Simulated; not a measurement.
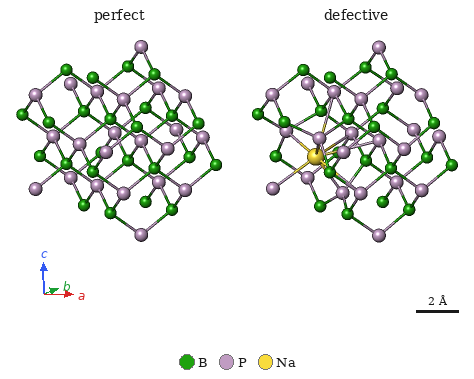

Left: perfect BP. Right: the same region with a pair of point defects, after relaxing the atoms in a supercell of 64 sites. Style: ball-and-stick. Shown: the atoms within 5.1 Å of one point, from a free direction.

These are results of an electronic-structure code, DFT, PBEsol, PAW, plane waves, not measurements. Settings: plane-wave cutoff 420 eV; k-point mesh 1 × 1 × 1; mesh shifted by (0.25, 0.25, 0.25); collinear spin. Fermi-Dirac smearing of 0.01 eV. A uniform background neutralises the charged cell. The axes drawn are those of the host's conventional cell.

Q: What kind of defect was made?

A: A boron atom is replaced by sodium and a boron atom is taken out (a vacancy), the two sites 5.5 Å apart.

The charge state of the cell is +1.

Q: How does the lattice respond?

A: In the host the B atom has 4 P at 1.96 Å; the Na atom ends with 4 P at 2.34 to 2.61 Å, 3 B at 2.67 to 2.80 Å. Around the empty B site the host had 4 P at 1.96 Å; after relaxation the nearest atoms are 4 P at 1.91 to 1.93 Å. Of the host's atoms, a phosphorus atom moves furthest from its site, by 0.59 Å. The Na atom itself moves 0.68 Å from where it was put. The cell's net moment is 2.00 μB.

Limits of the set-up: the cell is charged, on a uniform background, and energies carry no finite-size correction.

Time and hardware: the PBEsol relaxation behind this (63 atoms in its input) took 77 s of wall time on 7 threads of Arm Neoverse V2. Launch command: `dft run in.yaml --threads 7 --pin off --max-ram 13300MiB --runs-dir r --events-out ev --progress --plain`. The machine was shared, so the time is rough. The program was a development build.
